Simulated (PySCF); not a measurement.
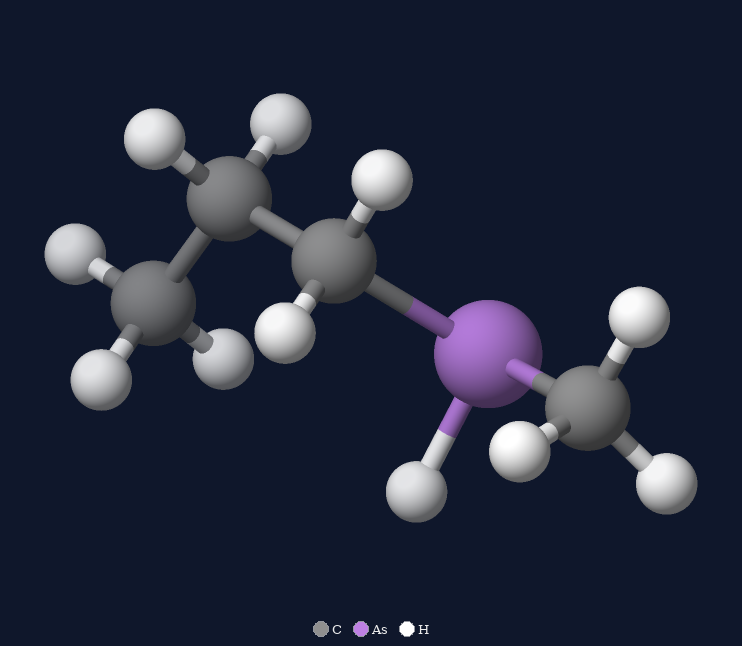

The picture shows a molecular structure as a ball-and-stick model. Every bond is drawn as one stick, whatever its order.

The geometry was computed by an optimisation with PBE0-D3(BJ)/def2-SVP. No frequency run is at hand to confirm it as a minimum.

Question: Which formula does it have?

Answer: C₄H₁₁As, 16 atoms: 4 carbon, 11 hydrogen and 1 arsenic.

Question: How many bonds of each kind are drawn?

Answer: 10 C–H, 2 C–C, 2 C–As, 1 As–H.

Question: Does it have rings?

Answer: It has no ring.

Question: Give a SMILES string for it.

Answer: CCC[AsH]C

More results for the same structure follow; atom numbers are the same in all pictures, views and colours differ.

## Symmetry

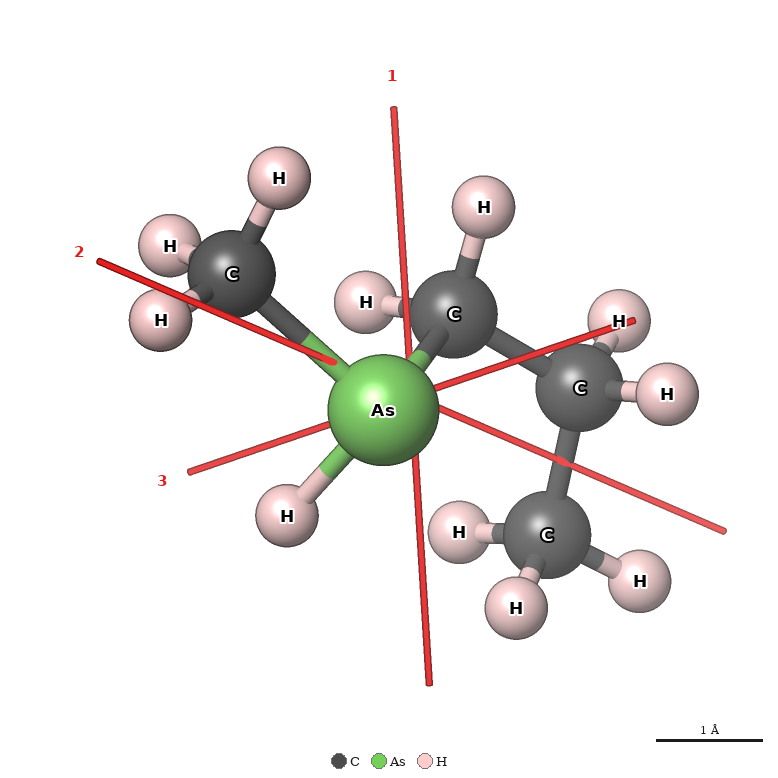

The three principal axes of inertia are drawn and numbered. Atoms fade into the background with distance from the viewer. No frequency run is at hand to confirm it as a minimum. Masses are those of the most abundant isotopes; constants are for the rigid equilibrium geometry.

Question: Which line is the a axis (least moment of inertia), which b and which c?

Answer: a is line 2, b is line 1, c is line 3; the moments are 71.1, 315, 348 u Å².

Question: What kind of rotor is it, and what are its rotational constants in cm⁻¹?

Answer: An asymmetric top (C1): A = 0.237, B = 0.0535, C = 0.0484 cm⁻¹. Ray's parameter κ is −0.95, close to the prolate limit.

## Charges

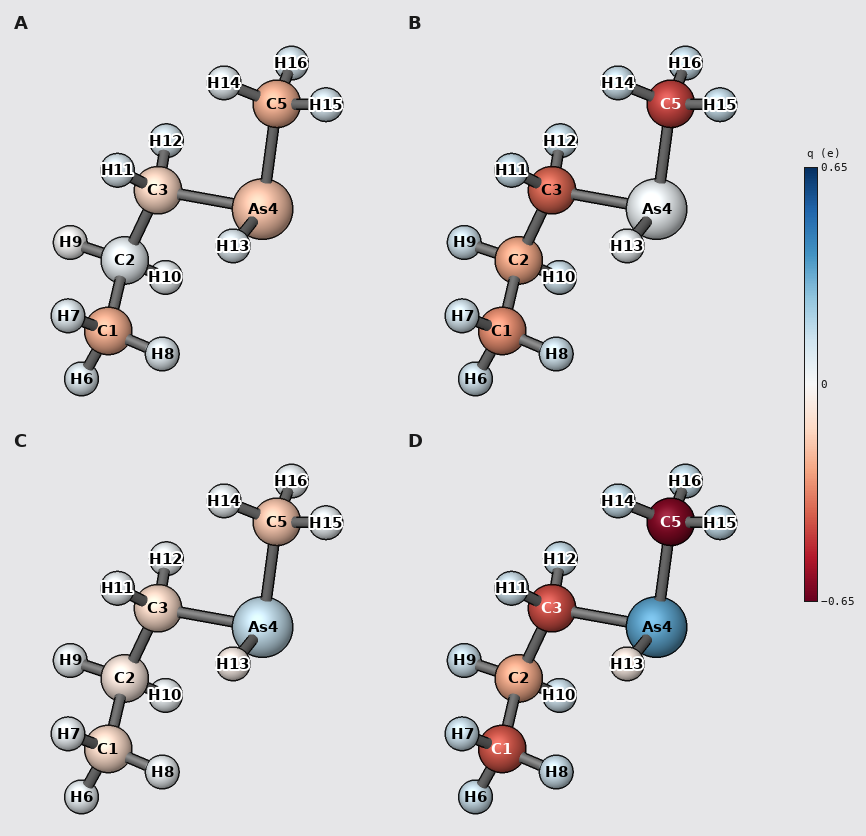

Atomic charges of one calculation by 4 schemes, on one colour scale. No frequency run is at hand to confirm it as a minimum. Computed with PBE0/pcSseg-1 (PySCF 2.14.0).

Question: The schemes are ESP-fitted, Hirshfeld, IAO, Mulliken. Which panel shows which?

Answer: A ESP-fitted, B Mulliken, C Hirshfeld, D IAO.

List the charges (e), one line for each set of equivalent atoms.

| atom | ESP-fitted | Mulliken | Hirshfeld | IAO |
| --- | --- | --- | --- | --- |
| C1 | −0.23 | −0.30 | −0.12 | −0.41 |
| C2 | 0.04 | −0.25 | −0.07 | −0.24 |
| C3 | −0.14 | −0.38 | −0.12 | −0.43 |
| As4 | −0.19 | 0.03 | 0.16 | 0.35 |
| C5 | −0.23 | −0.44 | −0.17 | −0.60 |
| H6 | 0.07 | 0.12 | 0.04 | 0.14 |
| H7 | 0.07 | 0.11 | 0.04 | 0.13 |
| H8 | 0.06 | 0.12 | 0.03 | 0.13 |
| H9 | 0.00 | 0.12 | 0.04 | 0.13 |
| H10 | 0.03 | 0.12 | 0.03 | 0.13 |
| H11 | 0.08 | 0.14 | 0.03 | 0.13 |
| H12 | 0.10 | 0.14 | 0.04 | 0.14 |
| H13 | 0.07 | 0.03 | −0.04 | −0.05 |
| H14 | 0.05 | 0.14 | 0.04 | 0.14 |
| H15 | 0.10 | 0.14 | 0.04 | 0.15 |
| H16 | 0.10 | 0.14 | 0.04 | 0.15 |

## Dipole moment

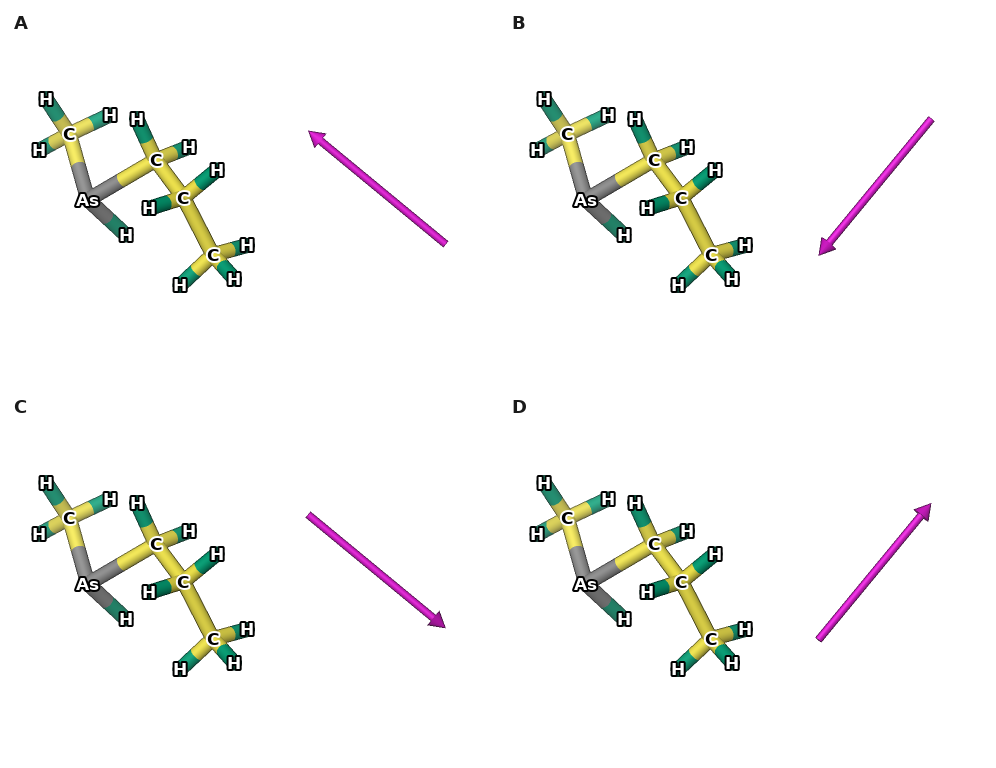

The same molecule four times, each with an arrow. No frequency run is at hand to confirm it as a minimum. Properties computed with HF/pcSseg-2, gas phase (PySCF 2.14.0).

Question: Which arrow points along the dipole moment, from the negative to the positive end?

Answer: D. The dipole moment is 1.21 D.

## Core levels

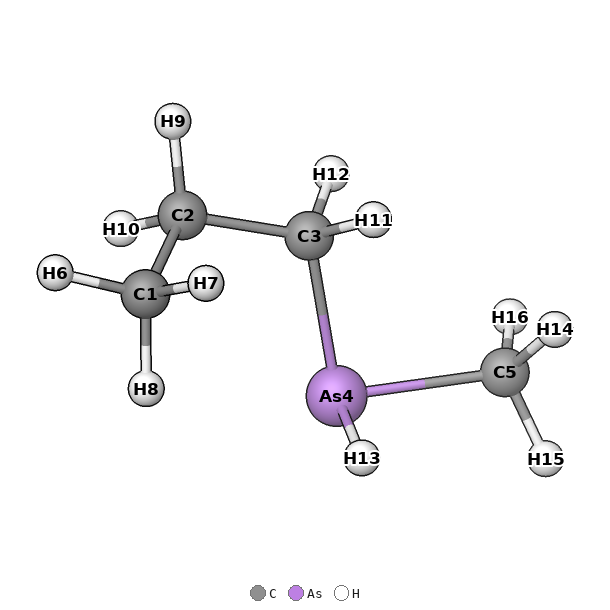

No frequency run is at hand to confirm it as a minimum. Properties computed with delta-SCF UKS SCAN, pcX-2 on the ionised atom, pcseg-1 elsewhere, spin-free X2C (PySCF 2.14.0).

Give the core-electron binding energies (to vacuum) of C1 1s, C2 1s, C3 1s, C5 1s.

| atom | level | binding energy (eV) |
| --- | --- | --- |
| C1 | 1s | 290.5 |
| C2 | 1s | 290.5 |
| C3 | 1s | 290.2 |
| C5 | 1s | 290.3 |

Mulliken values depend strongly on the basis set and can even reverse the polarity of a bond.

Time and hardware: 4 timed runs behind this (inputs of 16 atoms) needed 13 to 42 s of wall time each, on one thread (processor not recorded). Of these: PBE0/pcSseg-1 NMR shielding, 13 s; HF/pcSseg-2 NMR shielding, 32 s; PBE0-D3(BJ)/def2-SVP geometry optimisation, 42 s. Each time covers all that its run computed.
